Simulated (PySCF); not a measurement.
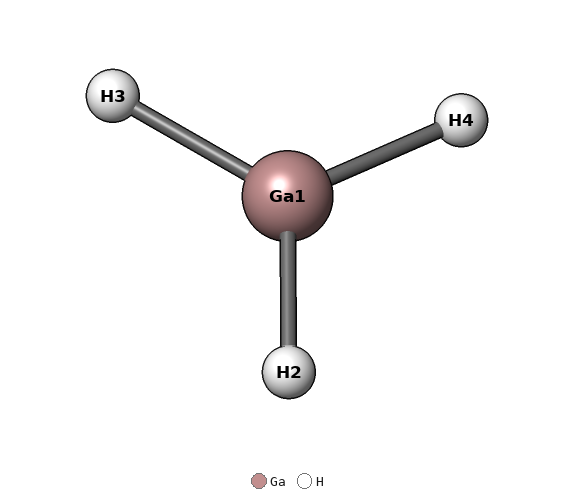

Atoms carry their numbers in the input. The geometry was computed by an optimisation with PBE0-D4/def2-TZVP. No frequency run is at hand to confirm it as a minimum.

Give these bond angles: H2–Ga1–H3.

| angle | degrees |
| --- | --- |
| H2–Ga1–H3 | 120.0 |

Time and hardware: a run of the PBE0-D4/def2-TZVP relaxation behind this (4 atoms in its input) needed 5.9 s on 4 threads of AMD EPYC 9B14. The host was shared, so the time is rough.
